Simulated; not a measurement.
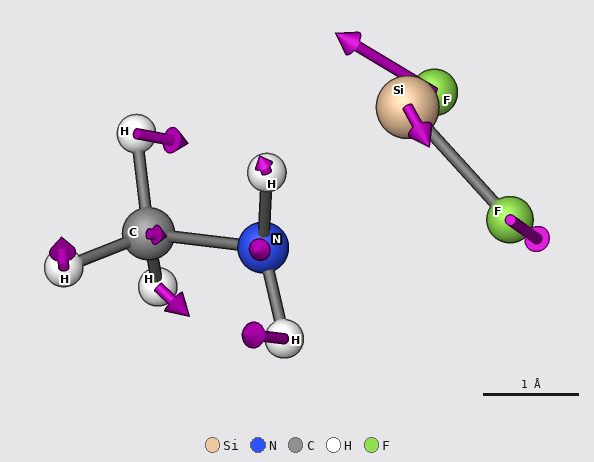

This is a constrained relaxation of CH5F2NSi. The starting structure is drawn; purple arrows show the displacements, magnified 2 times. The two geometries are superimposed by the best rigid fit.

The picture is a ball-and-stick view, seen from a free direction.

The reaction that was planned forms N2–H4 and breaks Si1–N2, Si1–H4 (atoms numbered from 1 in input order).

Computed with RKS PBE0-D4/def2-SVP.

Input
```yaml
crystal:
  periodic: [false, false, false]
  atoms:
    - {symbol: Si, position_ang: [-1.489800, 0.708500, 0.932700]}
    - {symbol: N, position_ang: [0.400400, -0.050200, 0.322700]}
    - {symbol: C, position_ang: [0.631800, -0.797800, -0.886000]}
    - {symbol: H, position_ang: [-0.311800, -0.720000, 1.230400]}
    - {symbol: F, position_ang: [-1.795100, 1.564400, -0.403300]}
    - {symbol: F, position_ang: [-0.719900, 1.896400, 1.719100]}
    - {symbol: H, position_ang: [1.242600, 0.345000, 0.724400]}
    - {symbol: H, position_ang: [-0.329800, -1.137000, -1.268400]}
    - {symbol: H, position_ang: [1.087000, -0.144600, -1.633900]}
    - {symbol: H, position_ang: [1.284500, -1.664700, -0.737600]}
basis:
  gaussian: {orbitals: def2-SVP}
hamiltonian: {xc: pbe0, dispersion: d4}
relax: {f_tol: 0.08, max_steps: 120, escape_saddle: false, constraints: [{distance: [1, 3]}, {distance: [0, 1]}, {distance: [0, 3]}]}
```

Q: Which element moves most?

A: Fluorine: up to 0.67 Å, against 0.44 Å for hydrogen.

Q: What happened in the run?

A: The largest move after the best rigid fit is that of F5, 0.67 Å. Largest moves by element: F 0.67 Å, H 0.44 Å, Si 0.28 Å, N 0.15 Å, C 0.12 Å. Near-neighbour distances that change, for instance: Si1–F5 1.616 → 1.644 Å, C3–H8 1.089 → 1.101 Å, N2–C3 1.440 → 1.449 Å, N2–H7 1.013 → 1.022 Å. Among the angles between lasting bonds that change: H4–N2–H7 111.7° → 105.3°, F5–Si1–F6 95.9° → 102.0°, C3–N2–H4 113.3° → 116.2°. The optimiser took 14 steps. The run took roughly 40 core-seconds on a shared host.
